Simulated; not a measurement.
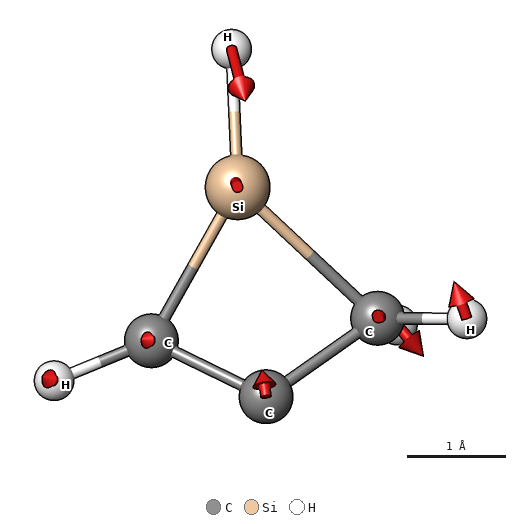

This is a relaxation of C$_{3}$H$_{4}$Si. The starting structure is drawn; red arrows show the displacements, at their true length. The two geometries are superimposed by the best rigid fit.

A ball-and-stick model, seen face on.



Method: RKS PBE-D4/def2-SVP. (force threshold 0.03 eV/Å; at most 250 steps)

Q: What happened in the run?

A: Over 10 geometry steps the energy falls by 58.5 kcal/mol. Largest force component: 4.1 eV/Å at the start, 0.023 eV/Å at the end. An H atom moves most after the best rigid fit: 0.85 Å. By element the largest moves are H 0.85 Å, Si 0.81 Å, C 0.31 Å. Some distances before and after: C–Si 1.821 → 2.004 Å, H–Si 1.420 → 1.548 Å, C–Si 1.983 → 2.066 Å, C–C 1.374 → 1.296 Å. Among the angles between lasting bonds that change: C–Si–H 145.3° → 99.9°, C–Si–H 133.6° → 96.9°, C–C–C 109.8° → 132.7°.

The run behind this (8 atoms in its input) took 14 s (wall time) on 2 threads of Arm Neoverse V2. Launch command: `dft run in.yaml --threads 2 --pin off --events-out ev --progress --plain --max-ram 4352MiB`. The host was shared, so the time is rough. The program was a development build.
